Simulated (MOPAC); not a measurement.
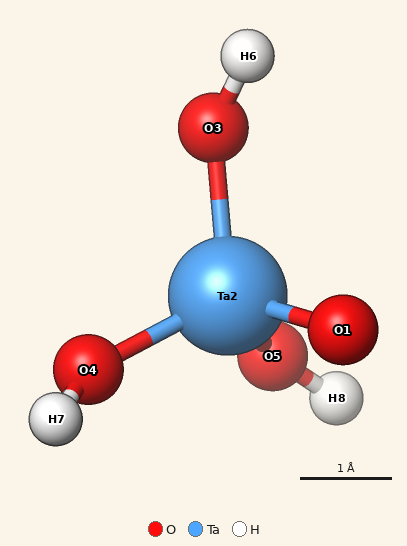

**Figure 1.** The structure as given in the input (ball-and-stick view, seen at a tilt; atoms are numbered from 1 in the order of the input). Sticks mark near contacts. Bond lengths as drawn: H–O 0.96 Å and O–Ta 1.72 to 1.86 Å.

**TaH3O4: energy and gradient calculation**

TaH3O4, computed with PM6, closed shell (MOPAC 23.2.5).

The geometry comes from this level: GFN2-xTB.

Output
```
MOPAC v23.2.5
PM6 CALCULATION RESULTS

 *  PM6        - The PM6 Hamiltonian to be used
 *  1SCF       - DO 1 SCF AND THEN STOP
 *  THREADS=1  - MULTI-THREADING NOT USED
 *  AUX        - OUTPUT AUXILIARY INFORMATION
 *  GRADIENTS  - ALL GRADIENTS TO BE PRINTED
 *  DISP       - PRINT DISPERSION AND HYDROGEN BOND ENERGIES
 *  BONDS      - FINAL BOND-ORDER MATRIX TO BE PRINTED
PM6 1SCF BONDS GRADIENTS DISP AUX(PRECISION=6) THREADS=1
 H3O4Ta, PM6

   ATOM   CHEMICAL          X               Y               Z
  NUMBER   SYMBOL      (ANGSTROMS)     (ANGSTROMS)     (ANGSTROMS)

     1       O         -0.28086000  *  -1.16679000  *   1.32689000  *
     2      Ta         -0.01506000  *  -0.04567000  *   0.05414000  *
     3       O          1.72966000  *   0.57459000  *   0.23728000  *
     4       O         -1.25485000  *   1.32101000  *   0.24891000  *
     5       O         -0.24669000  *  -0.97190000  *  -1.54171000  *
     6       H          2.50885000  *   0.48290000  *   0.78850000  *
     7       H         -1.98463000  *   1.64451000  *   0.77981000  *
     8       H         -0.45641000  *  -1.83865000  *  -1.89383000  *

          CARTESIAN COORDINATES

    NO.       ATOM           X           Y           Z

     1         O         -0.2809     -1.1668      1.3269
     2        Ta         -0.0151     -0.0457      0.0541
     3         O          1.7297      0.5746      0.2373
     4         O         -1.2549      1.3210      0.2489
     5         O         -0.2467     -0.9719     -1.5417
     6         H          2.5088      0.4829      0.7885
     7         H         -1.9846      1.6445      0.7798
     8         H         -0.4564     -1.8387     -1.8938

           Empirical Formula: H3 O4 Ta  =     8 atoms

      MOLECULAR POINT GROUP   :   C3v

      RHF CALCULATION, NO. OF DOUBLY OCCUPIED LEVELS = 16

 -------------------------------------------------------------------------------
 PM6 1SCF BONDS GRADIENTS DISP AUX(PRECISION=6) THREADS=1
 H3O4Ta, PM6

     1SCF WAS SPECIFIED, SO BFGS WAS NOT USED
     SCF FIELD WAS ACHIEVED

                              PM6 CALCULATION

          FINAL HEAT OF FORMATION =       -317.60504 KCAL/MOL =   -1328.85948 KJ/MOL

          TOTAL ENERGY            =     -30990.04797 KCAL/MOL = ELECTRONIC ENERGY + CORE-CORE REPULSION
          ENERGY OF ATOMS         =      30672.44293 KCAL/MOL
                              SUM =       -317.60504 KCAL/MOL
          DISPERSION ENERGY       =          0.00000 KCAL/MOL
                              SUM =       -317.60504 KCAL/MOL = FINAL HEAT OF FORMATION

          TOTAL ENERGY            =      -1343.85567 EV
          ELECTRONIC ENERGY       =      -3498.78606 EV
          CORE-CORE REPULSION     =       2154.93038 EV
          COSMO AREA              =        114.28 SQUARE ANGSTROMS
          COSMO VOLUME            =        101.10 CUBIC ANGSTROMS

          GRADIENT NORM           =        138.33973          =       48.91048 PER ATOM
          IONIZATION POTENTIAL    =          9.716066 EV
          HOMO LUMO ENERGIES (EV) =         -9.716  0.764
          NO. OF FILLED LEVELS    =         16
          MOLECULAR WEIGHT        =        247.9692         POINT GROUP:  C3v

          MOLECULAR DIMENSIONS (Angstroms)

            Atom       Atom       Distance
            H     8    H     7     4.64932
            H     6    H     7     4.00683
            O     3    O     1     2.27434

          SCF CALCULATIONS        =          1

          WALL-CLOCK TIME         =      0.012 SECONDS
          COMPUTATION TIME        =      0.012 SECONDS

          LARGEST ATOMIC GRADIENTS

          Atom     Label                     Cartesian Gradients           Cartesian Coordinates       |Gradient|
                                           X          Y          Z        X          Y          Z

             2      Ta                  10.649     58.328    -63.768   -0.01506   -0.04567    0.05414     87.074
             1       O                 -10.688    -47.352     53.256   -0.28086   -1.16679    1.32689     72.060
             4       O                  33.488    -21.862    -18.115   -1.25485    1.32101    0.24891     43.904
             5       O                   8.196     32.579     22.600   -0.24669   -0.97190   -1.54171     40.488
             3       O                 -35.458     -2.016    -17.516    1.72966    0.57459    0.23728     39.600
             7       H                 -15.309      3.997     13.562   -1.98463    1.64451    0.77981     20.839
             8       H                  -4.661    -19.175     -3.518   -0.45641   -1.83865   -1.89383     20.044
             6       H                  13.782     -4.499     13.498    2.50885    0.48290    0.78850     19.809

       FINAL  POINT  AND  DERIVATIVES

   PARAMETER     ATOM    TYPE            VALUE        GRADIENT
      1          1  O    CARTESIAN X    -0.280860    -10.687593  KCAL/ANGSTROM
      2          1  O    CARTESIAN Y    -1.166790    -47.351520  KCAL/ANGSTROM
      3          1  O    CARTESIAN Z     1.326890     53.255895  KCAL/ANGSTROM
      4          2 Ta    CARTESIAN X    -0.015060     10.649459  KCAL/ANGSTROM
      5          2 Ta    CARTESIAN Y    -0.045670     58.327790  KCAL/ANGSTROM
      6          2 Ta    CARTESIAN Z     0.054140    -63.767762  KCAL/ANGSTROM
      7          3  O    CARTESIAN X     1.729660    -35.457882  KCAL/ANGSTROM
      8          3  O    CARTESIAN Y     0.574590     -2.015864  KCAL/ANGSTROM
      9          3  O    CARTESIAN Z     0.237280    -17.515670  KCAL/ANGSTROM
     10          4  O    CARTESIAN X    -1.254850     33.488120  KCAL/ANGSTROM
     11          4  O    CARTESIAN Y     1.321010    -21.862424  KCAL/ANGSTROM
     12          4  O    CARTESIAN Z     0.248910    -18.114881  KCAL/ANGSTROM
     13          5  O    CARTESIAN X    -0.246690      8.196023  KCAL/ANGSTROM
     14          5  O    CARTESIAN Y    -0.971900     32.578860  KCAL/ANGSTROM
     15          5  O    CARTESIAN Z    -1.541710     22.599888  KCAL/ANGSTROM
     16          6  H    CARTESIAN X     2.508850     13.781840  KCAL/ANGSTROM
     17          6  H    CARTESIAN Y     0.482900     -4.498805  KCAL/ANGSTROM
     18          6  H    CARTESIAN Z     0.788500     13.498139  KCAL/ANGSTROM
     19          7  H    CARTESIAN X    -1.984630    -15.308983  KCAL/ANGSTROM
     20          7  H    CARTESIAN Y     1.644510      3.997031  KCAL/ANGSTROM
     21          7  H    CARTESIAN Z     0.779810     13.561922  KCAL/ANGSTROM
     22          8  H    CARTESIAN X    -0.456410     -4.660983  KCAL/ANGSTROM
     23          8  H    CARTESIAN Y    -1.838650    -19.175069  KCAL/ANGSTROM
     24          8  H    CARTESIAN Z    -1.893830     -3.517530  KCAL/ANGSTROM

   ATOM   CHEMICAL          X               Y               Z
  NUMBER   SYMBOL      (ANGSTROMS)     (ANGSTROMS)     (ANGSTROMS)

     1       O         -0.28086000  *  -1.16679000  *   1.32689000  *
     2      Ta         -0.01506000  *  -0.04567000  *   0.05414000  *
     3       O          1.72966000  *   0.57459000  *   0.23728000  *
     4       O         -1.25485000  *   1.32101000  *   0.24891000  *
     5       O         -0.24669000  *  -0.97190000  *  -1.54171000  *
     6       H          2.50885000  *   0.48290000  *   0.78850000  *
     7       H         -1.98463000  *   1.64451000  *   0.77981000  *
     8       H         -0.45641000  *  -1.83865000  *  -1.89383000  *

                             CARTESIAN COORDINATES

   1    O       -0.280860000    -1.166790000     1.326890000
   2   Ta       -0.015060000    -0.045670000     0.054140000
   3    O        1.729660000     0.574590000     0.237280000
   4    O       -1.254850000     1.321010000     0.248910000
   5    O       -0.246690000    -0.971900000    -1.541710000
   6    H        2.508850000     0.482900000     0.788500000
   7    H       -1.984630000     1.644510000     0.779810000
   8    H       -0.456410000    -1.838650000    -1.893830000

           Empirical Formula: H3 O4 Ta  =     8 atoms

      MOLECULAR POINT GROUP   :   C3v

                  EIGENVALUES
 -27.97163 -27.96330 -27.94399 -24.02951 -17.12305 -17.11734 -15.47740 -14.22183
 -14.19155 -11.82695 -10.81816 -10.41954 -10.40257  -9.96685  -9.72853  -9.71607
   0.76379   4.76626   4.78630   5.52160   5.55056   6.75316   7.05762   7.86130
   7.87130  45.91510  45.93709  45.93924

              NET ATOMIC CHARGES AND DIPOLE CONTRIBUTIONS

  ATOM NO.   TYPE          CHARGE      No. of ELECS.   s-Pop       p-Pop       d-Pop
    1          O          -0.413828        6.4138     1.80339     4.61044
    2         Ta           1.305402        3.6946     0.76096     0.01207     2.92157
    3          O          -0.601142        6.6011     1.68878     4.91236
    4          O          -0.599687        6.5997     1.68484     4.91485
    5          O          -0.601072        6.6011     1.68792     4.91315
    6          H           0.303524        0.6965     0.69648
    7          H           0.303316        0.6967     0.69668
    8          H           0.303489        0.6965     0.69651
 DIPOLE           X         Y         Z       TOTAL
 POINT-CHG.    -0.103    -0.206     0.276     0.359
 HYBRID        -0.027    -0.075     0.092     0.122
 SUM           -0.130    -0.281     0.368     0.481

          ATOMIC ORBITAL ELECTRON POPULATIONS

     Atom    s        px        py        pz      x^2-y^2     xz        z^2       yz        xy
    1  O   1.80339   1.61879   1.51150   1.48015
    2 Ta   0.76096   0.00354   0.00417   0.00436   0.59063   0.62534   0.59016   0.54486   0.57058
    3  O   1.68878   1.46989   1.78750   1.65497
    4  O   1.68484   1.53155   1.71715   1.66615
    5  O   1.68792   1.78171   1.43681   1.69463
    6  H   0.69648
    7  H   0.69668
    8  H   0.69651

          BONDING CONTRIBUTION OF EACH M.O.

  1.2642  1.2634  1.2399  0.8828  1.6340  1.6320  1.4179  1.1566  1.1533  0.9521
  1.0601  0.6466  0.6538  0.3939  0.5744  0.5754 -2.0071 -1.8788 -1.8847 -1.8324
 -1.8337 -1.8277 -1.6161 -1.7839 -1.7854 -0.0215 -0.0145 -0.0146

            (VALENCIES)   BOND ORDERS

     1  O     (2.392)     2 Ta 2.081     4  O 0.086     5  O 0.085     3  O 0.085     6  H 0.018     8  H 0.018
                          7  H 0.018

     2 Ta     (5.082)     1  O 2.081     4  O 0.995     5  O 0.992     3  O 0.992

     3  O     (2.099)     2 Ta 0.992     6  H 0.881     1  O 0.085     4  O 0.070     5  O 0.069

     4  O     (2.105)     2 Ta 0.995     7  H 0.881     1  O 0.086     5  O 0.070     3  O 0.070

     5  O     (2.100)     2 Ta 0.992     8  H 0.881     1  O 0.085     4  O 0.070     3  O 0.069

     6  H     (0.908)     3  O 0.881     1  O 0.018

     7  H     (0.908)     4  O 0.881     1  O 0.018

     8  H     (0.908)     5  O 0.881     1  O 0.018

 *                    *
 * JOB ENDED NORMALLY *
 *                    *

 TOTAL JOB TIME:             0.02 SECONDS

 == MOPAC DONE ==
```

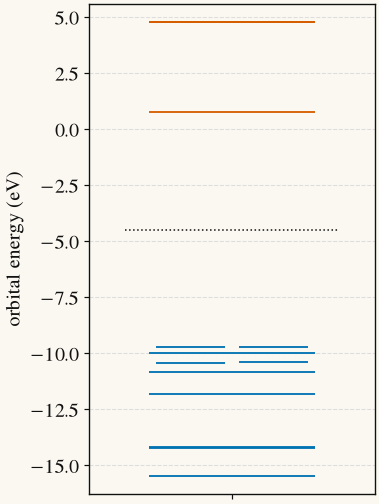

**Figure 2.** Orbital energies near the frontier; the dotted line parts filled from empty levels, and levels within 0.02 eV of each other stand side by side. Highest filled −9.72 eV, lowest empty 0.76 eV, 10.48 eV apart.

This output came from the following input.

Input (calc.mop)
```
PM6 1SCF BONDS GRADIENTS DISP AUX(PRECISION=6) THREADS=1
H3O4Ta, PM6

O     -0.280860 1    -1.166790 1     1.326890 1
Ta    -0.015060 1    -0.045670 1     0.054140 1
O      1.729660 1     0.574590 1     0.237280 1
O     -1.254850 1     1.321010 1     0.248910 1
O     -0.246690 1    -0.971900 1    -1.541710 1
H      2.508850 1     0.482900 1     0.788500 1
H     -1.984630 1     1.644510 1     0.779810 1
H     -0.456410 1    -1.838650 1    -1.893830 1
```

Run as:
```bash
mopac calc.mop
```

Summary

```csv
quantity,value
outcome,converged
total energy,−49.385785 hartree
dispersion energy,0.000000 hartree
heat of formation,−317.61 kcal/mol
basis functions,28
largest force,3.776 eV/Å
HOMO,−9.72 eV
LUMO,0.76 eV
dipole moment,0.48 D
hardware,"1 thread of Intel Xeon @ 2.50GHz (Skylake/Cascade Lake), 176 GiB of memory available, shared host"
peak memory,0.071 GiB
```

MOPAC's energies along a path are heats of formation.
